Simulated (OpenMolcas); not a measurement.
## CH2OSSi: single-point calculation (part 1 of 2)

System: CH2OSSi.
Method: CCSD(T)/MINI, RHF, in an applied electric field (OpenMolcas 26.06).

The geometry comes from this level: GFN2-xTB.

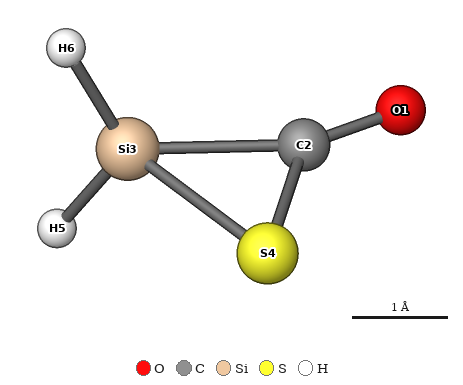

The structure as given in the input (ball-and-stick view, seen at a tilt; atoms are numbered from 1 in the order of the input). Bond lengths as drawn: C–O 1.19 Å, C–S 1.80 Å, C–Si 1.86 Å, H–Si 1.45 Å and S–Si 2.18 Å.

### Input
```
>>> EXPORT MOLCAS_PRINT=2

&GATEWAY
 BasLib=$CurrDir
 Coord=input.xyz
 Basis=MINI
 Group=NoSym
 RICD

&SEWARD

&FFPT
 Dipole
 Z -0.001

&SCF
 PrOrbitals=1 2

&CHCC
 Frozen=12

&CHT3
 Frozen=12
```

### File input.xyz
```
6

O     -0.633390    -2.071640     0.530640
C     -0.447490    -0.966780     0.143850
Si     0.494700     0.633630     0.041890
S     -1.364070     0.101370    -0.972820
H      1.634320     0.701280    -0.845400
H      0.315920     1.602140     1.101850
```

Machine: 1 thread of Intel Xeon (Granite Rapids), 128 GiB of memory available, shared host.

Launch command:
```bash
export MOLCAS_MEM=1860
pymolcas run.input > run.log
```

### Log
```
--- Start Module: gateway ---

                                              &GATEWAY

                       available to each process: 1.9 GB of memory, 1 thread

 Basis Set     1 Label: O.MINI
 Basis set is read from library:.
 basistype.tbl is not found

 Basis Set     2 Label: C.MINI
 Basis set is read from library:.
 basistype.tbl is not found

 Basis Set     3 Label: SI.MINI
 Basis set is read from library:.
 basistype.tbl is not found

 Basis Set     4 Label: S.MINI
 Basis set is read from library:.
 basistype.tbl is not found

 Basis Set     5 Label: H.MINI
 Basis set is read from library:.
 basistype.tbl is not found

++    Symmetry information:
      ---------------------

                    Character Table for C1

                             E
                    a        1  x, y, xy, Rz, z, xz, Ry, yz, Rx, I
--

++    Basis set information:
      ----------------------

      Basis set label: O.MINI.........

      Electronic valence basis set:
      ------------------
      Associated Effective Charge   8.000000 au
      Associated Actual Charge      8.000000 au
      Nuclear Model: Point charge

      Shell  nPrim  nBasis  Cartesian Spherical Contaminant
         s       6       2        X
         p       3       1        X

      Basis set label: C.MINI.........

      Electronic valence basis set:
      ------------------
      Associated Effective Charge   6.000000 au
      Associated Actual Charge      6.000000 au
      Nuclear Model: Point charge

      Shell  nPrim  nBasis  Cartesian Spherical Contaminant
         s       6       2        X
         p       3       1        X

      Basis set label: SI.MINI.........

      Electronic valence basis set:
      ------------------
      Associated Effective Charge  14.000000 au
      Associated Actual Charge     14.000000 au
      Nuclear Model: Point charge

      Shell  nPrim  nBasis  Cartesian Spherical Contaminant
         s       9       3        X
         p       6       2        X

      Basis set label: S.MINI.........

      Electronic valence basis set:
      ------------------
      Associated Effective Charge  16.000000 au
      Associated Actual Charge     16.000000 au
      Nuclear Model: Point charge

      Shell  nPrim  nBasis  Cartesian Spherical Contaminant
         s       9       3        X
         p       6       2        X

      Basis set label: H.MINI.........

      Electronic valence basis set:
      ------------------
      Associated Effective Charge   1.000000 au
      Associated Actual Charge      1.000000 au
      Nuclear Model: Point charge

      Shell  nPrim  nBasis  Cartesian Spherical Contaminant
         s       3       1        X
--

++    Molecular structure info:
      -------------------------

                    ************************************************
                    **** Cartesian Coordinates / bohr, angstrom ****
                    ************************************************

     Center  Label                x              y              z                     x              y              z
        1      O1              -1.196934      -3.914832       1.002764             -0.633390      -2.071640       0.530640
        2      C2              -0.845634      -1.826949       0.271837             -0.447490      -0.966780       0.143850
        3      SI3              0.934848       1.197387       0.079161              0.494700       0.633630       0.041890
        4      S4              -2.577719       0.191562      -1.838363             -1.364070       0.101370      -0.972820
        5      H5               3.088417       1.325227      -1.597574              1.634320       0.701280      -0.845400
        6      H6               0.597002       3.027606       2.082195              0.315920       1.602140       1.101850

                    ***************************************
                    *    InterNuclear Distances / bohr    *
                    ***************************************

               1 O1            2 C2            3 SI3           4 S4            5 H5            6 H6
    1 O1       0.000000
    2 C2       2.239848        0.000000
    3 SI3      5.615365        3.514804        0.000000
    4 S4       5.180834        3.395210        4.126343        0.000000
    5 H5       7.251497        5.376586        2.732333        5.783448        0.000000
    6 H6       7.251263        5.378225        2.734225        5.787294        4.758775        0.000000

                    *******************************************
                    *    InterNuclear Distances / angstrom    *
                    *******************************************

               1 O1            2 C2            3 SI3           4 S4            5 H5            6 H6
    1 O1       0.000000
    2 C2       1.185277        0.000000
    3 SI3      2.971523        1.859954        0.000000
    4 S4       2.741579        1.796668        2.183567        0.000000
    5 H5       3.837327        2.845167        1.445889        3.060469        0.000000
    6 H6       3.837203        2.846034        1.446889        3.062504        2.518235        0.000000

                    **************************************
                    *    Valence Bond Angles / degree    *
                    **************************************
                          Atom centers                 Phi
                      5 H5       3 SI3      6 H6       121.04
--

            Nuclear Potential Energy            192.96461660 au

--- Stop Module: gateway /rc=_RC_ALL_IS_WELL_ ---

--- Start Module: seward ---

                                              &SEWARD

                       available to each process: 1.9 GB of memory, 1 thread

               SEWARD will generate:
                  Multipole Moment integrals up to order  2
                  Kinetic Energy integrals
                  Nuclear Attraction integrals (point charge)
                  One-Electron Hamiltonian integrals
                  Velocity integrals
                  Orbital angular momentum around ( -0.9097  -0.4505  -0.4088 )
                  Velocity quadrupole around ( -0.9097  -0.4505  -0.4088 )
                  RI decomposed two-electron repulsion integrals stored Cholesky style
                   - acCD auxiliary basis
                   - CD Threshold:   1.00E-04

                   Integrals are discarded if absolute value <: 1.00E-14
                   Integral cutoff threshold is set to       <: 1.00E-16

            Nuclear Potential Energy            192.96461660 au

      Basis set specifications :
      Symmetry species         a
      Basis functions           30

--- Stop Module: seward /rc=_RC_ALL_IS_WELL_ ---

--- Start Module: ffpt ---

                                               &FFPT

                       available to each process: 1.9 GB of memory, 1 thread

      Header of the ONEINT file:
      --------------------------

      Cartesian coordinates in angstrom:
      -----------------------------------------------------
      No.  Label        X            Y            Z
      -----------------------------------------------------
       1   O1        -0.63339000  -2.07164000   0.53064000
       2   C2        -0.44749000  -0.96678000   0.14385000
       3   SI3        0.49470000   0.63363000   0.04189000
       4   S4        -1.36407000   0.10137000  -0.97282000
       5   H5         1.63432000   0.70128000  -0.84540000
       6   H6         0.31592000   1.60214000   1.10185000
      -----------------------------------------------------
      Nuclear repulsion energy =  192.96461660

      The following tasks will be executed:
      -------------------------------------

      FFPT    DIPO    COMP    COMP0   Z= -0.001000

--- Stop Module: ffpt /rc=_RC_ALL_IS_WELL_ ---

--- Start Module: scf ---

                                                &SCF

                       available to each process: 1.9 GB of memory, 1 thread

++    Input section:
      --------------

      Header of the integral files:

      Cartesian coordinates in angstrom:
      -----------------------------------------------------
      No.  Label        X            Y            Z
      -----------------------------------------------------
       1   O1        -0.63339000  -2.07164000   0.53064000
       2   C2        -0.44749000  -0.96678000   0.14385000
       3   SI3        0.49470000   0.63363000   0.04189000
       4   S4        -1.36407000   0.10137000  -0.97282000
       5   H5         1.63432000   0.70128000  -0.84540000
       6   H6         0.31592000   1.60214000   1.10185000
      -----------------------------------------------------
      Nuclear repulsion energy =  192.96398137
--

++    Orbital specifications:
      -----------------------

      Symmetry species               1
                                     a
      Frozen orbitals                0
      Occupied orbitals             23
      Secondary orbitals             7
      Deleted orbitals               0
      Total number of orbitals      30
      Number of basis functions     30
--

      Molecular charge                           0.000

++    Optimization specifications:
      ----------------------------

      SCF Algorithm: LK-RI/DF
      LK screening threshold:                     4.50E-02
      Local-Exchange (LK) algorithm.
       - the density matrix is decomposed
      The actual AO density is used
      Number of density matrices in core                 5
      Maximum number of NDDO SCF iterations            400
      Maximum number of HF SCF iterations              400
      Threshold for SCF energy change             1.00E-09
      Threshold for density matrix                1.00E-04
      Threshold for Fock matrix                   1.50E-04
      Threshold for linear dependence             1.00E-09
      Threshold at which DIIS is turned on        1.50E-01
      Maximum depth in the DIIS procedure                5
      Maximum depth in the BFGS Hessian update          30
      Threshold at which QNR/C2DIIS is turned on  7.50E-02
      Threshold for Norm(delta) (QNR/C2DIIS)      1.00E-03
      All orbitals punched on: SCFORB
--

      Input vectors read from INPORB
      Orbital file label: *Guess orbitals

++ Convergence information
                                   SCF        iterations: Energy and convergence statistics

Iter     Tot. SCF        One-elec.       Two-elec.     Energy      Max Dij or  Max Fij      DNorm      TNorm      AccCon     Time
         Energy          Energy          Energy        Change      Delta Norm                                                in Sec.
   1  -795.415202185 -1478.305771063   489.926587512   0.00E+00    7.36E-01*   2.86E-01*    1.02E+01   1.21E+02   None         0.
   2  -795.611168191 -1480.790389844   492.215240286  -1.96E-01*   2.86E-01*   1.73E-01*    1.06E+01   1.22E+02   EDIIS        0.
   3  -795.791856357 -1479.769159660   491.013321937  -1.81E-01*   2.89E-01*   7.17E-02*    1.04E+01   1.21E+02   EDIIS        0.
   4  -795.813214860 -1480.576185631   491.798989404  -2.14E-02*   6.99E-02*   4.29E-02*    1.06E+01   1.21E+02   EDIIS        0.
   5  -795.830764767 -1480.183963597   491.389217463  -1.75E-02*   3.29E-02*   1.14E-02*    1.05E+01   1.21E+02   c2DIIS       0.
   6  -795.833122724 -1480.300749453   491.503645362  -2.36E-03*   1.14E-02*   4.49E-03*    1.05E+01   1.21E+02   QNRc2DIIS    0.
   7  -795.833360767 -1480.295538297   491.498196164  -2.38E-04*   1.58E-02*   2.71E-03*    1.05E+01   1.21E+02   QNRc2DIIS    0.
   8  -795.833462327 -1480.306002088   491.508558395  -1.02E-04*   1.84E-03*   1.10E-03*    1.05E+01   1.21E+02   QNRc2DIIS    0.
   9  -795.833469744 -1480.299888827   491.502437716  -7.42E-06*   9.56E-04    2.41E-04*    1.05E+01   1.21E+02   QNRc2DIIS    0.
  10  -795.833470630 -1480.299074362   491.501622366  -8.86E-07*   1.59E-04    5.69E-05     1.05E+01   1.21E+02   QNRc2DIIS    0.
  11  -795.833470668 -1480.298949483   491.501497449  -3.85E-08*   4.48E-05    1.18E-05     1.05E+01   1.21E+02   QNRc2DIIS    0.
  12  -795.833470672 -1480.298989433   491.501537395  -3.33E-09*   2.21E-05    4.44E-06     1.05E+01   1.21E+02   QNRc2DIIS    0.
  13  -795.833470672 -1480.298991499   491.501539461  -4.28E-10    1.52E-06    3.31E-07     1.05E+01   1.21E+02   QNRc2DIIS    0.

       Convergence after  13 Iterations
--

 *****************************************************************************************************************************
 *                                             SCF/KS-DFT Program, Final results                                             *
 *                                                       Final Results                                                       *
 *****************************************************************************************************************************
```

The OpenMolcas run behind this (6 atoms in its input) took 1.3 s of wall time on one thread of Intel Xeon 6975P-C (Granite Rapids). The machine was shared with other jobs.
